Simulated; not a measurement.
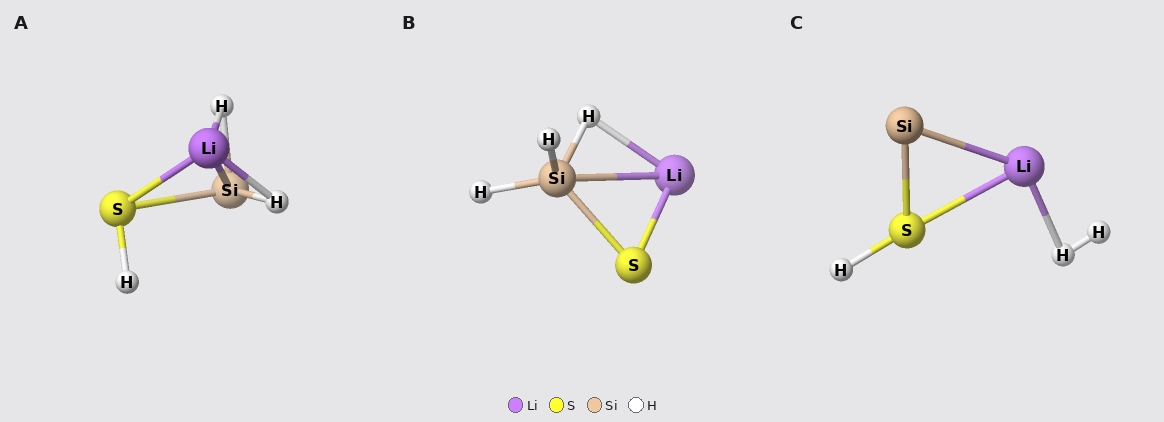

3 stationary structures of one formula. Geometries: PBE0-D4/def2-TZVP. Electronic energies: RHF-CCSD(T) (frozen core)/def2-TZVPP, without zero-point energy. No frequency run is at hand to confirm each as a minimum.

### Which is lowest in energy, and by how much?

B is lowest (Cs); A lies 118.2 kJ/mol above it (C1), C lies 331.8 kJ/mol above it (Cs).

Run times: 3 timed runs behind this (CCSD(T)/def2-TZVPP; inputs of 6 atoms) took 11 to 14 s of wall time each, on 2 threads of Arm Neoverse V1. The hosts were shared, so the times are rough. The program was a development build.
